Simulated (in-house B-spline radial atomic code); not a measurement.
**Tl²⁺: excited configurations**

How much energy does it take to promote electrons of Tl²⁺ to other shells? Each configuration is solved by itself and compared with the reference.

Program: in-house B-spline radial atomic code version 1. Level of theory: scalar-relativistic (spin-free one-electron X2C) exchange-only LDA (Slater), spin-polarised, spherical fractional occupations, Fermi nucleus, basis-set limit. These are calculated values, not measurements, unless marked.

### Step 1. Starting point

| Property | Result |
| --- | --- |
| element | thallium (Z = 81) |
| charge | +2 |
| electrons | 79 |
| configuration | [Xe] 4f14 5d10 6s1 |
| Hamiltonian | scalar-relativistic (X2C) |
| nucleus | Fermi, rms radius 5.476 fm |

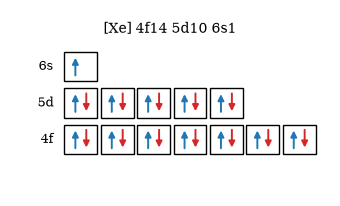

Outer shells as boxes.

Where spins are not typed, each open shell is filled with up spins first.

The run's settings:

```ini
Z = 81
electrons = 79.0
configuration = [Xe] 4f14 5d10 6s1
hamiltonian = x2c
method = lda,
spin_polarised = True
nucleus = fermi
rms_radius = 5.4759
mass_number = 205
atomic_mass = 204.974427318
speed_of_light = 137.035999084
```

The reference is known from an earlier run: -20228.144354 hartree in all. Up to eight levels, counted from the top:

| orbital | occupation | energy (eV) | <r> (bohr) |
| --- | --- | --- | --- |
| 5s down | 1 | -146.93 | 0.8775 |
| 4f up | 7 | -130.35 | 0.4682 |
| 4f down | 7 | -130.32 | 0.4682 |
| 5p up | 3 | -92.990 | 1.006 |
| 5p down | 3 | -92.893 | 1.004 |
| 5d up | 5 | -31.959 | 1.378 |
| 5d down | 5 | -31.544 | 1.363 |
| 6s up | 1 | -25.016 | 2.288 |

### Step 2. Configuration 1s2 2s2 2p6 3s2 3p6 3d10 4s2 4p6 4d5,4 4f14 5s2 5p6 5d10 6s1,0 7d1,0

In configurations, two counts after a shell (as in p1,2) give the electrons with spin up and with spin down.

Settings: those of step 1 with these lines changed.

```diff
@@ -2,3 +2,3 @@
 electrons = 79.0
-configuration = [Xe] 4f14 5d10 6s1
+configuration = 1s2 2s2 2p6 3s2 3p6 3d10 4s2 4p6 4d5,4 4f14 5s2 5p6 5d10 6s1,0 7d1,0
 hamiltonian = x2c
```

The program writes no log. Results of the run, from its result record (rounded, main fields):

```text
{
  "status": "converged",
  "iterations": 9,
  "energy [hartree]": {"total": -20213.5420251, "kinetic": 23430.8012293, "nuclear": -51009.8647209, "coulomb": 7729.24405047, "xc": -363.722583992},
  "orbitals [hartree, bohr; first row names the columns]": [
    ["name", "occ", "eps", "<r>"],
    ["1s up", 1.0, -3132.8704, 0.015474],
    ["1s down", 1.0, -3132.8672, 0.015474],
    ["2s up", 1.0, -559.27374, 0.067921],
    ["2s down", 1.0, -559.24102, 0.06792],
    ["2p up", 3.0, -484.01009, 0.061694],
    ["2p down", 3.0, -483.98233, 0.061693],
    ["3s up", 1.0, -134.78304, 0.17715],
    ["3s down", 1.0, -134.76313, 0.17714],
    ["3p up", 3.0, -112.98824, 0.1784],
    ["3p down", 3.0, -112.96723, 0.17839],
    ["3d up", 5.0, -89.258848, 0.16236],
    ["3d down", 5.0, -89.230631, 0.16235],
    ["4s up", 1.0, -31.284048, 0.39109],
    ["4s down", 1.0, -31.223136, 0.39113],
    ["4p up", 3.0, -24.066161, 0.41541],
    ["4p down", 3.0, -24.006581, 0.41551],
    ["4d up", 5.0, -15.30696, 0.43754],
    ["4d down", 4.0, -15.248839, 0.43776],
    ["4f up", 7.0, -5.7366844, 0.45992],
    ["4f down", 7.0, -5.6865173, 0.46046],
    ["5s up", 1.0, -6.0076953, 0.86513],
    ["5s down", 1.0, -5.9903376, 0.86569],
    ["5p up", 3.0, -3.9655896, 0.98459],
    ["5p down", 3.0, -3.9505179, 0.98426],
    ["5d up", 5.0, -1.6173358, 1.2964],
    ["5d down", 5.0, -1.5957871, 1.2863],
    ["6s up", 1.0, -1.2044294, 2.1385],
    ["7d up", 1.0, -0.21481559, 7.9131]
  ],
  "sum_r [bohr^k]": {"-1": 655.3261, "1": 47.84399, "2": 110.2336},
  "energy_minus_base [hartree]": 14.6023287
}
```

It took 0.19 s on 1 thread, shared host.

energy_minus_base is the energy less that of the reference run.

### Step 3. Configuration 1s2 2s2 2p6 3s2 3p6 3d10 4s2 4p6 4d10 4f6,7 5s2 5p6 5d10 6s0,1 6p0,1

The run's settings:

```ini
Z = 81
electrons = 79.0
configuration = 1s2 2s2 2p6 3s2 3p6 3d10 4s2 4p6 4d10 4f6,7 5s2 5p6 5d10 6s0,1 6p0,1
hamiltonian = x2c
method = lda,
spin_polarised = True
nucleus = fermi
rms_radius = 5.4759
mass_number = 205
atomic_mass = 204.974427318
speed_of_light = 137.035999084
```

Main fields:

```text
{
  "status": "converged",
  "iterations": 10,
  "energy [hartree]": {"total": -20223.6484546, "kinetic": 23441.6441345, "nuclear": -51051.8364557, "coulomb": 7750.71235105, "xc": -364.168484354},
  "orbitals [hartree, bohr; first row names the columns]": [
    ["name", "occ", "eps", "<r>"],
    ["1s up", 1.0, -3132.3447, 0.015474],
    ["1s down", 1.0, -3132.347, 0.015474],
    ["2s up", 1.0, -558.79032, 0.067927],
    ["2s down", 1.0, -558.79297, 0.067928],
    ["2p up", 3.0, -483.5171, 0.061701],
    ["2p down", 3.0, -483.51949, 0.061702],
    ["3s up", 1.0, -134.49474, 0.17718],
    ["3s down", 1.0, -134.5283, 0.1772],
    ["3p up", 3.0, -112.6972, 0.17844],
    ["3p down", 3.0, -112.73113, 0.17846],
    ["3d up", 5.0, -88.943843, 0.16243],
    ["3d down", 5.0, -88.970677, 0.16246],
    ["4s up", 1.0, -30.983867, 0.39116],
    ["4s down", 1.0, -31.037769, 0.39111],
    ["4p up", 3.0, -23.766542, 0.41557],
    ["4p down", 3.0, -23.818453, 0.41548],
    ["4d up", 5.0, -15.00837, 0.43789],
    ["4d down", 5.0, -15.058696, 0.43771],
    ["4f up", 6.0, -5.458561, 0.46051],
    ["4f down", 7.0, -5.509911, 0.45989],
    ["5s up", 1.0, -5.7672657, 0.86626],
    ["5s down", 1.0, -5.7880324, 0.86571],
    ["5p up", 3.0, -3.7299028, 0.98508],
    ["5p down", 3.0, -3.7482823, 0.98575],
    ["5d up", 5.0, -1.3794908, 1.2915],
    ["5d down", 5.0, -1.4080509, 1.3085],
    ["6s down", 1.0, -1.0333164, 2.1997],
    ["6p down", 1.0, -0.66661892, 2.7513]
  ],
  "sum_r [bohr^k]": {"-1": 655.8429, "1": 42.81783, "2": 49.41951},
  "energy_minus_base [hartree]": 4.49589931
}
```

Run time: 0.21 s. Hardware: 1 thread, shared host.

### Step 4. 1s2 2s2 2p6 3s2 3p6 3d10 4s2 4p6 4d10 4f14 5s2 5p6 5d10 7s0,1

The run's settings:

```ini
Z = 81
electrons = 79.0
configuration = 1s2 2s2 2p6 3s2 3p6 3d10 4s2 4p6 4d10 4f14 5s2 5p6 5d10 7s0,1
hamiltonian = x2c
method = lda,
spin_polarised = True
nucleus = fermi
rms_radius = 5.4759
mass_number = 205
atomic_mass = 204.974427318
speed_of_light = 137.035999084
```

Main fields:

```text
{
  "status": "converged",
  "iterations": 9,
  "energy [hartree]": {"total": -20227.5226091, "kinetic": 23443.8968542, "nuclear": -51092.6808231, "coulomb": 7786.34533046, "xc": -365.083970679},
  "orbitals [hartree, bohr; first row names the columns]": [
    ["name", "occ", "eps", "<r>"],
    ["1s up", 1.0, -3131.8221, 0.015474],
    ["1s down", 1.0, -3131.8225, 0.015474],
    ["2s up", 1.0, -558.20776, 0.067924],
    ["2s down", 1.0, -558.20788, 0.067924],
    ["2p up", 3.0, -482.94172, 0.061697],
    ["2p down", 3.0, -482.94182, 0.061697],
    ["3s up", 1.0, -133.84795, 0.17718],
    ["3s down", 1.0, -133.84808, 0.17718],
    ["3p up", 3.0, -112.05237, 0.17845],
    ["3p down", 3.0, -112.0525, 0.17845],
    ["3d up", 5.0, -88.300823, 0.16243],
    ["3d down", 5.0, -88.300936, 0.16243],
    ["4s up", 1.0, -30.453046, 0.39202],
    ["4s down", 1.0, -30.453252, 0.39202],
    ["4p up", 3.0, -23.25799, 0.41688],
    ["4p down", 3.0, -23.258223, 0.41689],
    ["4d up", 5.0, -14.520553, 0.44031],
    ["4d down", 5.0, -14.520815, 0.44031],
    ["4f up", 7.0, -4.9823614, 0.46816],
    ["4f down", 7.0, -4.9826476, 0.46817],
    ["5s up", 1.0, -5.5918408, 0.87762],
    ["5s down", 1.0, -5.5923712, 0.87768],
    ["5p up", 3.0, -3.606423, 1.0042],
    ["5p down", 3.0, -3.6072762, 1.0044],
    ["5d up", 5.0, -1.3489551, 1.3515],
    ["5d down", 5.0, -1.3514924, 1.3543],
    ["7s down", 1.0, -0.39726062, 4.9387]
  ],
  "sum_r [bohr^k]": {"-1": 656.3436, "1": 44.0779, "2": 64.90831},
  "energy_minus_base [hartree]": 0.621744758
}
```

Run time: 0.19 s. Hardware: 1 thread, shared host.

### Step 5. 1s2 2s2 2p6 3s2 3p6 3d10 4s2 4p6 4d10 4f14 5s2 5p6 5d10 7p1,0

Settings: those of step 4 with these lines changed.

```diff
@@ -2,3 +2,3 @@
 electrons = 79.0
-configuration = 1s2 2s2 2p6 3s2 3p6 3d10 4s2 4p6 4d10 4f14 5s2 5p6 5d10 7s0,1
+configuration = 1s2 2s2 2p6 3s2 3p6 3d10 4s2 4p6 4d10 4f14 5s2 5p6 5d10 7p1,0
 hamiltonian = x2c
```

Main fields:

```text
{
  "status": "converged",
  "iterations": 9,
  "energy [hartree]": {"total": -20227.4245845, "kinetic": 23443.7312242, "nuclear": -51089.825066, "coulomb": 7783.7334752, "xc": -365.064217923},
  "orbitals [hartree, bohr; first row names the columns]": [
    ["name", "occ", "eps", "<r>"],
    ["1s up", 1.0, -3131.8561, 0.015474],
    ["1s down", 1.0, -3131.8559, 0.015474],
    ["2s up", 1.0, -558.24119, 0.067924],
    ["2s down", 1.0, -558.24114, 0.067924],
    ["2p up", 3.0, -482.97512, 0.061697],
    ["2p down", 3.0, -482.97502, 0.061697],
    ["3s up", 1.0, -133.88146, 0.17718],
    ["3s down", 1.0, -133.88137, 0.17718],
    ["3p up", 3.0, -112.08588, 0.17845],
    ["3p down", 3.0, -112.08578, 0.17845],
    ["3d up", 5.0, -88.334302, 0.16243],
    ["3d down", 5.0, -88.33422, 0.16243],
    ["4s up", 1.0, -30.486623, 0.39202],
    ["4s down", 1.0, -30.486482, 0.39202],
    ["4p up", 3.0, -23.291579, 0.41688],
    ["4p down", 3.0, -23.291421, 0.41688],
    ["4d up", 5.0, -14.554152, 0.44031],
    ["4d down", 5.0, -14.553975, 0.44031],
    ["4f up", 7.0, -5.015971, 0.46816],
    ["4f down", 7.0, -5.015771, 0.46816],
    ["5s up", 1.0, -5.6254881, 0.87764],
    ["5s down", 1.0, -5.6251017, 0.87761],
    ["5p up", 3.0, -3.6402198, 1.0043],
    ["5p down", 3.0, -3.639669, 1.0042],
    ["5d up", 5.0, -1.3838334, 1.3529],
    ["5d down", 5.0, -1.3817668, 1.3507],
    ["7p up", 1.0, -0.31088987, 5.9401]
  ],
  "sum_r [bohr^k]": {"-1": 656.3078, "1": 45.0679, "2": 77.02194},
  "energy_minus_base [hartree]": 0.71976932
}
```

Run time: 0.19 s. Hardware: 1 thread, shared host.

### Step 6. Energies above the reference

| net move | configuration | 2|M_S|+1 | energy above the reference (eV) | largest <r> (bohr) |
| --- | --- | --- | --- | --- |
| 6s → 7s, spins typed | 1s2 2s2 2p6 3s2 3p6 3d10 4s2 4p6 4d10 4f14 5s2 5p6 5d10 7s0,1 | 2 | 16.919 | 4.94 |
| 6s → 7p, spins typed | 1s2 2s2 2p6 3s2 3p6 3d10 4s2 4p6 4d10 4f14 5s2 5p6 5d10 7p1,0 | 2 | 19.586 | 5.94 |
| 4f → 6p, spins typed | 1s2 2s2 2p6 3s2 3p6 3d10 4s2 4p6 4d10 4f6,7 5s2 5p6 5d10 6s0,1 6p0,1 | 4 | 122.34 | 2.75 |
| 4d → 7d, spins typed | 1s2 2s2 2p6 3s2 3p6 3d10 4s2 4p6 4d5,4 4f14 5s2 5p6 5d10 6s1,0 7d1,0 | 4 | 397.35 | 7.91 |

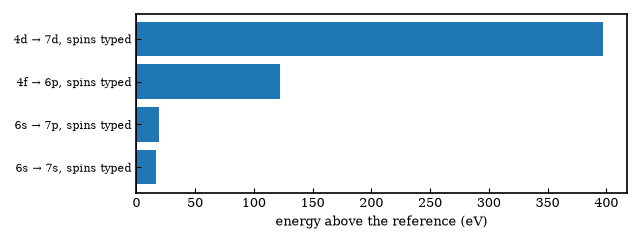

Energy of each configuration above the reference.

What this shows: At the bottom stands 6s → 7s, spins typed (16.919 eV), at the top 4d → 7d, spins typed (397.35 eV). 2 of them lie more than 60 % above minus the reference's highest level (25.016 eV), in the range where a state can decay by emitting an electron. The reference has 2|M_S|+1 = 2; 2 of the configurations differ from it in spin. These are spherical averages at the typed spins, not spectroscopic levels.
